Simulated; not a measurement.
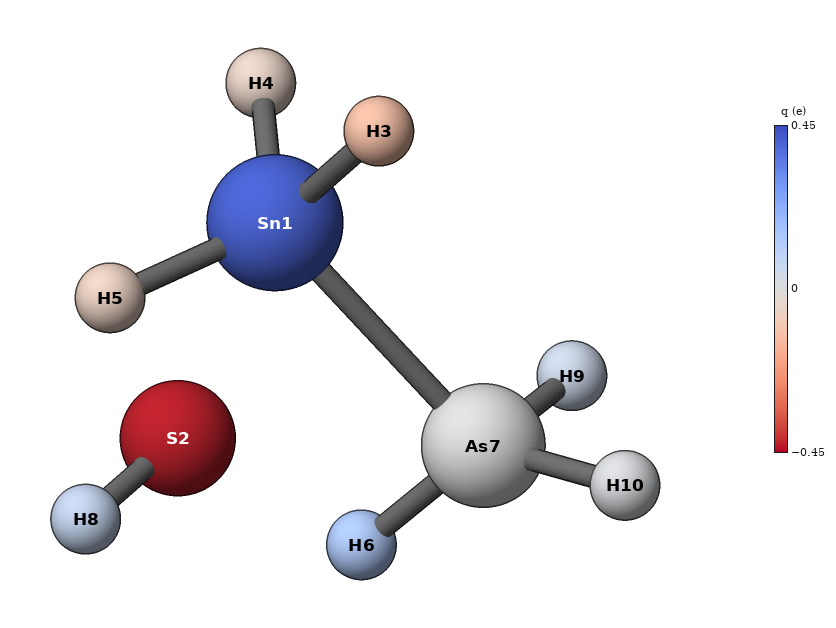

Atoms are coloured by their Mulliken charges. Geometry: start. Properties computed with RKS PBE0-D4/def2-SVP, core potentials on Sn.

List the Mulliken charges.

```tsv
atom	value (e)
Sn1	0.40
S2	−0.42
H3	−0.12
H4	−0.05
H5	−0.06
H6	0.13
As7	0.00
H8	0.07
H9	0.05
H10	0.01
```

Mulliken values depend strongly on the basis set and can even reverse the polarity of a bond.

The PBE0-D4/def2-SVP run behind this (10 atoms in its input) took 46 s on 8 threads of Arm Neoverse V2. The host was shared, so the time is rough. The program was a development build.
